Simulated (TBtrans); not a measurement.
# Diethynylbenzene-13 between adatoms on two Au(111) faces, 3 x 3 cell: one junction, two ways to compute it

The conductance of diethynylbenzene-13 between adatoms on two Au(111) faces, 3 x 3 cell, counted for one cell of the surface net, at zero bias, for electrons of each energy, on one geometry (PBE, SIESTA), by DZP basis; SZP basis. SZ, SZP and DZP are atomic-orbital bases of growing size. The atoms stand where they were built, without relaxation. Spin–orbit coupling is left out. Both spins are treated alike.

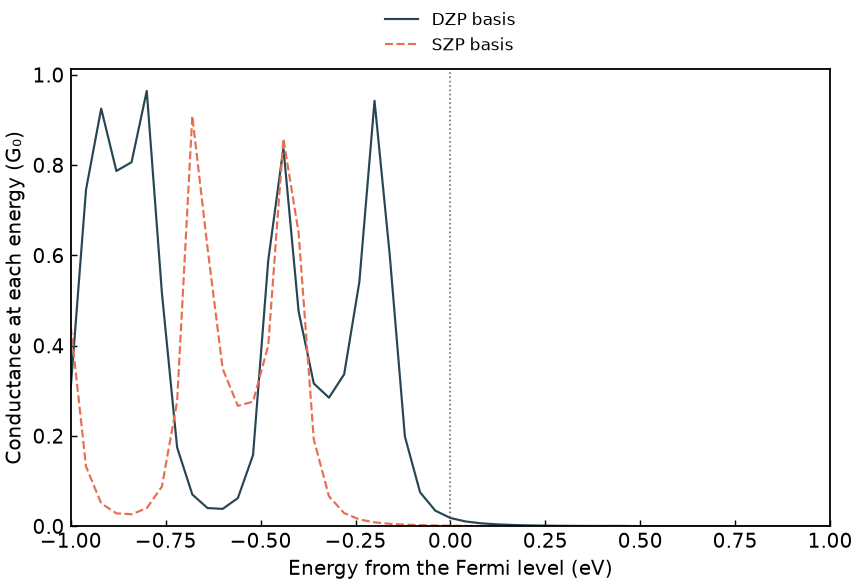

| run | conductance at the Fermi level (G₀ = 2e²/h) |
| --- | --- |
| DZP basis | 0.0184 |
| SZP basis | 0.00130 |

At the Fermi level the largest conductance, 0.0184 G₀ (DZP basis), is 14 times the smallest, 0.00130 G₀ (SZP basis). The largest difference from the first one anywhere in the window is 0.93 G₀. Peaks and dips narrower than the step between energies can be missed or misdrawn.

Measured cost of this study's runs, whether or not they are used above (TBtrans, transmission, PBE, H2Au37C5, 88 atoms, k-mesh 4×4×2, transverse mesh 4×4), all on 4 MPI ranks of Arm Neoverse V1, shared host:

| basis | wall time |
| --- | --- |
| DZP | 31 min |
| SZP | 10 min |

Each time is that of one step. Some steps read the files of earlier runs, which need not all be listed here.
